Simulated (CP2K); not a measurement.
# CH4B (SMILES [BH]C): a first try and a second

Wanted: a single-point energy of CH4B, PM6.

The results are computed with CP2K 2026.2.

## (1) Starting point

The species is CH4B (6 atoms), meant as a doublet with charge 0. As SMILES, `[BH]C`. The coordinates come from a GFN2-xTB relaxation.

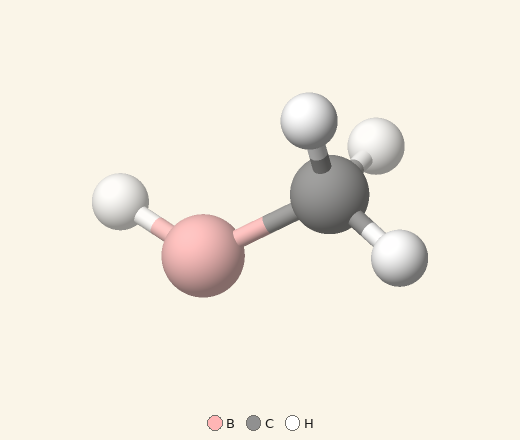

Viewed from a chosen angle; boron pink, carbon grey, hydrogen white.

## (2) First attempt

job.inp reads:

```
&FORCE_EVAL
 METHOD QS
 &DFT
  CHARGE 0
  MULTIPLICITY 2
  SPIN_POLARIZED T
  &QS
   METHOD PM6
   EPS_DEFAULT 1.0E-10
   &SE
    &COULOMB
     CUTOFF [angstrom] 50
     RC_RANGE [angstrom] 0
    &END COULOMB
    &EXCHANGE
     CUTOFF [angstrom] 50
     RC_RANGE [angstrom] 0
    &END EXCHANGE
   &END SE
  &END QS
  &POISSON
   PERIODIC NONE
   POISSON_SOLVER ANALYTIC
  &END POISSON
  &SCF
   SCF_GUESS ATOMIC
   EPS_SCF 1.0E-07
   MAX_SCF 26
   &OT ON
    MINIMIZER DIIS
    PRECONDITIONER FULL_SINGLE_INVERSE
   &END OT
   &OUTER_SCF
    EPS_SCF 1.0E-07
    MAX_SCF 2
   &END OUTER_SCF
  &END SCF
  &PRINT
   &MOMENTS
    PERIODIC F
    REFERENCE COM
    MAX_MOMENT 1
   &END MOMENTS
   &MO_CUBES
    NLUMO 1
    NHOMO -1
    WRITE_CUBE F
   &END MO_CUBES
   &HIRSHFELD OFF
   &END HIRSHFELD
  &END PRINT
 &END DFT
 &SUBSYS
  &CELL
   ABC [angstrom] 12.4 12.1 11.3
   PERIODIC NONE
  &END CELL
  &COORD
   B      0.522377    -2.059820     0.374525
   C     -0.525042     0.571359    -0.393800
   H      2.237360    -2.395549     1.717402
   H     -2.187528     0.580656    -1.611256
   H      0.950060     1.632024    -1.377119
   H     -0.997227     1.671330     1.290267
  &END COORD
  &TOPOLOGY
   &CENTER_COORDINATES
   &END CENTER_COORDINATES
  &END TOPOLOGY
 &END SUBSYS
&END FORCE_EVAL
&GLOBAL
 PROJECT job
 RUN_TYPE ENERGY
 PRINT_LEVEL MEDIUM
&END GLOBAL
```

On the command line:

```bash
$ OMP_NUM_THREADS=1 cp2k.psmp job.inp > job.out
```

Output:

```text
CP2K| version string:                                       CP2K version 2026.2
 CP2K| Input file name                                                   job.inp

[... 192 lines left out ...]
  Heat of formation [kcal/mol]:                               564.49529337557237
[... 30 lines left out ...]
  Total energy [eV]:                                         -210.37337787185146
[... 18 lines left out ...]
  Step     Update method      Time    Convergence         Total energy    Change
[... 19 lines left out ...]
  outer SCF iter =    3 RMS gradient =   0.22E-04 energy =         -7.7498529913
  outer SCF loop FAILED to converge after    3 iterations or   78 steps
[... 5 lines left out ...]
 *  \___/     SCF run NOT converged. To continue the calculation regardless,   *
 *    |             please set the keyword IGNORE_CONVERGENCE_FAILURE.         *
[... 5 lines left out ...]
 ===== Routine Calling Stack =====

            3 scf_env_do_scf
            2 qs_energies
            1 CP2K

Program received signal SIGABRT: Process abort signal.

Backtrace for this error:
#0  0x49f996c5f957 in ???
#1  0x49f9b7514cac in __pthread_kill_implementation
#2  0x49f9b74bbfb7 in raise
#3  0x49f9b74a5d37 in abort
#4  0x49f997332d83 in ???
#5  0x49f997334297 in ???
#6  0x49f9982099ab in ???
#7  0x49f998213c7b in ???
#8  0x49f99808555b in ???
#9  0x49f996d0a0cf in ???
#10  0x49f9975e745f in ???
#11  0x49f9975e9d0b in ???
#12  0x49f996d00db3 in ???
#13  0x49f996cfef13 in ???
#14  0x49f9b74a6573 in __libc_start_call_main
#15  0x49f9b74a6657 in __libc_start_main_impl
#16  0x49f996cff06f in ???
#17  0xffffffffffffffff in ???
```

Wall time 1.8 s (1 thread of Arm Neoverse N1, shared host); peak memory 0.14 GiB.

## (3) What went wrong

The run stopped without converging.

The log says `\___/     SCF run NOT converged. To continue the calculation regardless,`. The fault: numbers in bohr are read as ångström, which stretches the molecule by 1.89. As the program read them, the closest atoms are 2.06 Å apart, against 1.09 Å in the sound input.

## (4) Try two

molecule.inp reads:

```
&GLOBAL
 PROJECT_NAME molecule
 RUN_TYPE ENERGY
 PRINT_LEVEL MEDIUM
&END GLOBAL

&FORCE_EVAL
 METHOD QUICKSTEP
 &DFT
  MULTIPLICITY 2
  UKS T
  &QS
   METHOD PM6
   EPS_DEFAULT 1.0E-10
   &SE
    &COULOMB
     CUTOFF [angstrom] 50
     RC_RANGE [angstrom] 0
    &END COULOMB
    &EXCHANGE
     CUTOFF [angstrom] 50
     RC_RANGE [angstrom] 0
    &END EXCHANGE
   &END SE
  &END QS
  &POISSON
   PERIODIC NONE
   POISSON_SOLVER ANALYTIC
  &END POISSON
  &SCF
   SCF_GUESS CORE
   EPS_SCF 1.0E-07
   MAX_SCF 25
   &OT
    MINIMIZER DIIS
    PRECONDITIONER FULL_SINGLE_INVERSE
    ENERGY_GAP 0.2
   &END OT
   &OUTER_SCF
    EPS_SCF 1.0E-07
    MAX_SCF 3
   &END OUTER_SCF
  &END SCF
  &PRINT
   &MOMENTS
    PERIODIC F
    REFERENCE COM
    MAX_MOMENT 1
   &END MOMENTS
   &MO_CUBES
    NLUMO 1
    NHOMO -1
    WRITE_CUBE F
   &END MO_CUBES
   &HIRSHFELD OFF
   &END HIRSHFELD
  &END PRINT
 &END DFT
 &SUBSYS
  &CELL
   ABC 10.3 10.2 9.8
   PERIODIC NONE
  &END CELL
  &COORD
   B      5.413245     4.201610     5.070105
   C      4.858975     5.593970     4.663525
   H      6.320775     4.023950     5.780725
   H      3.979225     5.598890     4.019275
   H      5.639565     6.155250     4.143175
   H      4.609105     6.176050     5.554695
  &END COORD
 &END SUBSYS
&END FORCE_EVAL
```

On the command line:

```bash
$ OMP_NUM_THREADS=1 cp2k.psmp molecule.inp > molecule.out
```

Output:

```text
CP2K| version string:                                       CP2K version 2026.2
[...]
 GLOBAL| Method name                                                        CP2K
[...]
 GLOBAL| Run type                                                         ENERGY
[...]
                             - Atoms:                                          6
[...]
                             - Spherical basis functions:                     12
[...]
 Number of electrons:                                                          6
[...]
     1 OT DIIS     0.80E-01    0.0     0.17118723        -7.3187900891 -7.32E+00
[...]
    11 OT DIIS     0.80E-01    0.0     0.00000007        -8.4430379572 -1.82E-12
  *** SCF run converged in    11 steps ***
  Core-core repulsion energy [eV]:                            350.18207666810093
  Core Hamiltonian energy [eV]:                              -354.08916309060385
  Two-electron integral energy [eV]:                         -451.67932069452030
  Electronic energy [eV]:                                    -579.92882343786391
  Total energy [eV]:                                         -229.74674676976306
  Atomic reference energy [eV]:                               232.05852118568541
  Heat of formation [kcal/mol]:                                53.31078871874139
[...]
 SE_DIPOLE| Moment [Debye]         -0.16449494      -0.96775032      -0.11616044
 SE_DIPOLE| Derivative [a.u.]       0.00000000       0.00000000       0.00000000
 *** WARNING in qs_scf_post_se.F:140 :: Printing of MO cube files not ***
 *** implemented for Semi-Empirical method.                           ***
 ENERGY| Total FORCE_EVAL ( QS ) energy [hartree]             -8.443037957233770
[...]
```

Wall time 1 s (1 thread of Arm Neoverse N1, shared host); peak memory 0.14 GiB.

## (5) Outcome

Level: PM6.

| quantity | value |
| --- | --- |
| total energy | -8.44304 Eh |
| dipole moment | 0.99 D |
| heat of formation | 53.3 kcal/mol |

What this shows: Mulliken charges run from -0.66 on C2 to +0.18 on H5.
